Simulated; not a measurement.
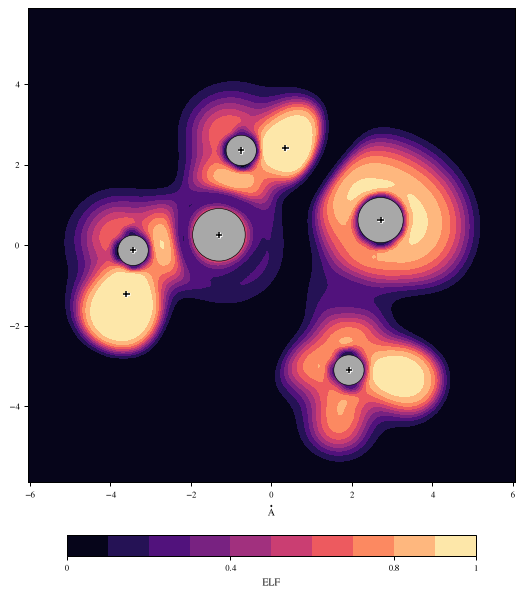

The ELF on a plane through atoms (crosses mark nuclei in the plane; grey discs cover the cores).

The calculation used an electronic-structure code, RKS PBE0-D4/def2-TZVP.

Candidates:
A. C6H24Ga3N3
B. C6H9GaO3S6
C. C6H18S3Sn3

> Which system is this?

Candidate C: C6H18S3Sn3 on the plane of atoms C2, Sn1 and C3, which holds Sn, C, S and H. C–Sn (2.17 Å): the ELF peaks at about 0.90 in the valence shell of C, 0.7 Å from its nucleus, and drops to about 0.20 between the two atoms. C–H (1.11 Å): the ELF climbs to about 1 towards the hydrogen, as it does in any bond to H; a covalent bond by its length.

Run times: 3 timed runs behind this (PBE0-D4/def2-TZVP single point) took 4.3 to 11 s of wall time each, on one NVIDIA H100 GPU, with 2 threads of AMD EPYC 7R13. Shared hosts and GPUs; development build.
